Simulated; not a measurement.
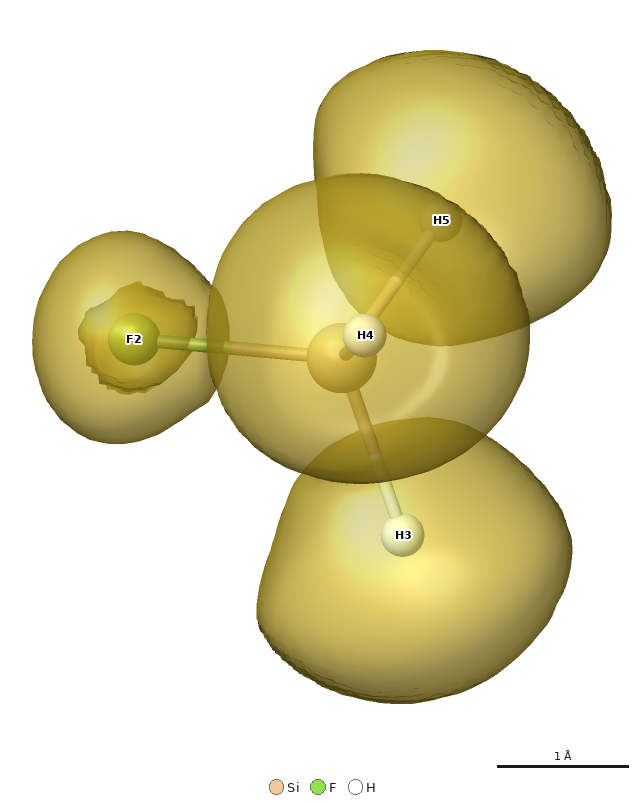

Figure 1: FH3Si. Isosurface of the electron localisation function at 0.75 (yellow), seen at a tilt. Core shells and regions of very low density are left out.

All numbers below come from RKS BLYP-D4/def2-SVP.

```xyz
5

Si    0.0003    0.0000   -0.0132
F     0.0001    0.0000    1.6278
H     1.4185    0.0000   -0.4942
H    -0.7087    1.2282   -0.4945
H    -0.7087   -1.2282   -0.4945
```

Where are the electrons localised?

Answer. At this value the surface marks out three regions around hydrogen nuclei and one region wrapped around F (its lone pairs, merged into a ring or cap).

Values along some short contacts:
Si–F (1.64 Å): the ELF peaks at about 0.85 in the valence shell of F, 0.7 Å from its nucleus, and is about 0.35 at the midpoint. Si–H (1.50 Å): the ELF climbs to about 1 towards the hydrogen, as it does in any bond to H.

Timing: the BLYP-D4/def2-SVP relaxation behind this (5 atoms in its input) took 3.9 s of wall time on one thread of Arm Neoverse V1, with a peak memory of 0.086 GiB. The host was shared with other jobs. The program was a development build.
